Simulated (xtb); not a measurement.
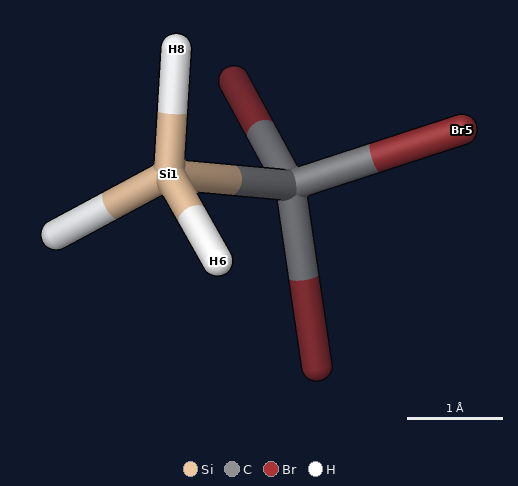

Figure 1. The structure as given in the input (stick view, seen at a tilt; atoms are numbered from 1 in the order of the input).

## Geometry relaxation of CH₃Br₃Si (part 1 of 2)

CH₃Br₃Si, computed with GFN0-xTB (xtb 6.7.1).

## Output
```
* xtb version 6.7.1
   ID    Z sym.   atoms
    1   14 si     1
    2    6 c      2
    3   35 br     3-5
    4    1 h      6-8

           -------------------------------------------------
          |                Calculation Setup                |
           -------------------------------------------------

          program call               : xtb coord -o lax --gfn 0 --input input.inp
          coordinate file            : coord
          omp threads                :                     1

           -------------------------------------------------
          |                 G F N 0 - x T B                 |
           -------------------------------------------------

      * Hamiltonian:
        H0-scaling (s, p, d)           2.000000    2.486800    2.270000
        zeta-weighting                 1.000000
      * Dispersion:
        s8                             2.850000
        a1                             0.800000
        a2                             4.600000
        s9                             0.000000
      * Repulsion:
        kExp                           1.500000
        rExp                           1.000000
      * Coulomb:
        alpha                          0.000000
        third order                    atomic
        anisotropic                    false
      * Polar bond correction:
        rad-shift                      0.053700
        strength                      -0.012900
        en-exp                         3.484700
        en-scale                       0.509700

          ...................................................
          :                      SETUP                      :
          :.................................................:
          :  # basis functions                  50          :
          :  # atomic orbitals                  46          :
          :  # shells                           20          :
          :  # electrons                        32          :
          :  electronic temp.          300.0000000     K    :
          :  accuracy                    1.0000000          :
          :  -> integral cutoff          0.2500000E+02      :
          :  -> integral neglect         0.1000000E-07      :
          ...................................................
  Checking positiv definite overlap ...  done.

         #    Occupation            Energy/Eh            Energy/eV
      -------------------------------------------------------------
         1        2.0000           -0.7334757             -19.9589
       ...           ...                  ...                  ...
        10        2.0000           -0.4680105             -12.7352
        11        2.0000           -0.4327348             -11.7753
        12        2.0000           -0.4291679             -11.6783
        13        2.0000           -0.4162201             -11.3259
        14        2.0000           -0.4127403             -11.2312
        15        2.0000           -0.4100008             -11.1567
        16        2.0000           -0.3980842             -10.8324 (HOMO)
        17                         -0.2830364              -7.7018 (LUMO)
        18                         -0.2498124              -6.7977
        19                         -0.2473713              -6.7313
        20                         -0.2391182              -6.5067
        21                         -0.2237680              -6.0890
       ...                                ...                  ...
        46                          1.2130889              33.0098
      -------------------------------------------------------------
                  HL-Gap            0.1150479 Eh            3.1306 eV
             Fermi-level            0.0000000 Eh            0.0000 eV

 EHT (total)                   0 d,  0 h,  0 min,  0.005 sec
 EHT setup                      ...        0 min,  0.000 sec (  2.455%)
 Coordination number            ...        0 min,  0.000 sec (  0.638%)
 EEQ model density              ...        0 min,  0.000 sec (  0.794%)
 D4 Dispersion                  ...        0 min,  0.000 sec (  2.899%)
 Integral evaluation            ...        0 min,  0.002 sec ( 36.337%)
 Cholesky factorization         ...        0 min,  0.000 sec (  2.527%)
 Zeroth order Hamiltonian       ...        0 min,  0.000 sec (  9.693%)
 Gradient calculation           ...        0 min,  0.002 sec ( 41.979%)

         :::::::::::::::::::::::::::::::::::::::::::::::::::::
         ::                     SUMMARY                     ::
         :::::::::::::::::::::::::::::::::::::::::::::::::::::
         :: total energy             -16.539357892113 Eh    ::
         :: gradient norm              0.088089246320 Eh/a0 ::
         :: HOMO-LUMO gap              3.130611821744 eV    ::
         ::.................................................::
         :: H0 energy                -16.526239161710 Eh    ::
         :: repulsion energy           0.064174374476 Eh    ::
         :: electrostat energy        -0.074239724354 Eh    ::
         :: -> Gsolv                   0.000000000000 Eh    ::
         ::    -> Gsasa                0.000000000000 Eh    ::
         ::    -> Gshift               0.000000000000 Eh    ::
         :: dispersion energy         -0.003053380525 Eh    ::
         :: short-range corr.          0.000000000000 Eh    ::
         :: add. restraining           0.000000000000 Eh    ::
         :: total charge              -0.000000000000 e     ::
         :::::::::::::::::::::::::::::::::::::::::::::::::::::

      -----------------------------------------------------------
     |                   =====================                   |
     |                        A N C O P T                        |
     |                   =====================                   |
     |               Approximate Normal Coordinate               |
     |                Rational Function Optimizer                |
      -----------------------------------------------------------
      -----------------------------------------------------------
     |                   =====================                   |
     |                        A N C O P T                        |
     |                   =====================                   |
     |               Approximate Normal Coordinate               |
     |                Rational Function Optimizer                |
      -----------------------------------------------------------

          ...................................................
          :                      SETUP                      :
          :.................................................:
          :   optimization level               lax          :
          :   max. optcycles                   200          :
          :   ANC micro-cycles                  20          :
          :   degrees of freedom                18          :
          :.................................................:
          :   RF solver                   davidson          :
          :   write xtbopt.log                true          :
          :   linear?                        false          :
          :   energy convergence         0.2000000E-04 Eh   :
          :   grad. convergence          0.2500000E-02 Eh/α :
          :   maxmium RF displ.          1.0000000          :
          :   Hlow (freq-cutoff)         0.1000000E-01      :
          :   Hmax (freq-cutoff)         5.0000000          :
          :   S6 in model hess.         20.0000000          :
          ...................................................

generating ANC from exact Hessian ...
Using Lindh-Hessian (1995)
 Shifting diagonal of input Hessian by    8.5461121925337023E-003
 Lowest  eigenvalues of input Hessian
    0.000000    0.000000    0.000000    0.000000    0.000000    0.000000
    0.010000    0.010244    0.010747    0.010886    0.011848    0.012913
    0.016738    0.021738    0.030652    0.040426    0.064177    0.185147
 Highest eigenvalues
    0.288401    0.445090    0.491698    0.544603    0.641170    0.944078

........................................................................
.............................. CYCLE    1 ..............................
........................................................................
     Diagonalization            ...        0 min,  0.000 sec
 * total energy  :   -16.5393579 Eh     change        0.0000000E+00 Eh
   gradient norm :     0.0880891 Eh/α   predicted     0.0000000E+00 (   0.00%)
   displ. norm   :     0.5007614 α      lambda       -0.2063459E-01
   maximum displ.:     0.2952392 α      in ANC's #9, #5, #7, ...

........................................................................
.............................. CYCLE    2 ..............................
........................................................................
     Diagonalization            ...        0 min,  0.000 sec
 * total energy  :   -16.5511766 Eh     change       -0.1181870E-01 Eh
   gradient norm :     0.0378477 Eh/α   predicted    -0.1290448E-01 (   9.19%)
   displ. norm   :     0.3728224 α      lambda       -0.9107945E-02
   maximum displ.:     0.1745357 α      in ANC's #12, #5, #2, ...

........................................................................
.............................. CYCLE    3 ..............................
........................................................................
     Diagonalization            ...        0 min,  0.000 sec
 * total energy  :   -16.5530552 Eh     change       -0.1878623E-02 Eh
   gradient norm :     0.0222313 Eh/α   predicted    -0.5186953E-02 ( 176.10%)
   displ. norm   :     0.2114290 α      lambda       -0.2706054E-02
   maximum displ.:     0.1160171 α      in ANC's #2, #5, #3, ...

........................................................................
.............................. CYCLE    4 ..............................
........................................................................
     Diagonalization            ...        0 min,  0.000 sec
 * total energy  :   -16.5544177 Eh     change       -0.1362472E-02 Eh
   gradient norm :     0.0045813 Eh/α   predicted    -0.1413510E-02 (   3.75%)
   displ. norm   :     0.0759015 α      lambda       -0.1252061E-03
   maximum displ.:     0.0487191 α      in ANC's #4, #7, #6, ...

........................................................................
.............................. CYCLE    5 ..............................
........................................................................
     Diagonalization            ...        0 min,  0.000 sec
 * total energy  :   -16.5544587 Eh     change       -0.4105571E-04 Eh
   gradient norm :     0.0030861 Eh/α   predicted    -0.6296485E-04 (  53.36%)
   displ. norm   :     0.0771124 α      lambda       -0.1083713E-03
   maximum displ.:     0.0455750 α      in ANC's #4, #6, #5, ...

........................................................................
.............................. CYCLE    6 ..............................
........................................................................
     Diagonalization            ...        0 min,  0.000 sec
 * total energy  :   -16.5544980 Eh     change       -0.3926003E-04 Eh
   gradient norm :     0.0022404 Eh/α   predicted    -0.5450971E-04 (  38.84%)
   displ. norm   :     0.0423751 α      lambda       -0.4043490E-04
   maximum displ.:     0.0218734 α      in ANC's #5, #7, #4, ...

........................................................................
.............................. CYCLE    7 ..............................
........................................................................
     Diagonalization            ...        0 min,  0.000 sec
 * total energy  :   -16.5545090 Eh     change       -0.1101202E-04 Eh
   gradient norm :     0.0013404 Eh/α   predicted    -0.2025442E-04 (  83.93%)
   displ. norm   :     0.0433382 α      lambda       -0.2082971E-04
   maximum displ.:     0.0329894 α      in ANC's #6, #5, #2, ...

   *** GEOMETRY OPTIMIZATION CONVERGED AFTER 7 ITERATIONS ***

------------------------------------------------------------------------
 total energy gain   :        -0.0151511 Eh       -9.5075 kcal/mol
 total RMSD          :         0.2002346 a0        0.1060 Å
 total power (kW/mol):        -5.6827539 (step)-1442.0602 (real)
------------------------------------------------------------------------

 ANCopt (total)                0 d,  0 h,  0 min,  0.028 sec
 optimizer setup                ...        0 min,  0.000 sec (  0.177%)
 model hessian                  ...        0 min,  0.000 sec (  1.138%)
 ANC generation                 ...        0 min,  0.000 sec (  0.367%)
 coordinate transformation      ...        0 min,  0.000 sec (  0.131%)
 single point calculation       ...        0 min,  0.026 sec ( 94.520%)
 optimization log               ...        0 min,  0.000 sec (  1.364%)
 hessian update                 ...        0 min,  0.000 sec (  0.185%)
 rational function              ...        0 min,  0.000 sec (  1.204%)
```

Timing: the xtb run behind this (8 atoms in its input) took 0.07 s on one thread of Intel Xeon at 2.7 GHz. Command: `xtb coord -o lax --gfn 0 --input input.inp > coord.out`. The host was shared, so the time is rough.
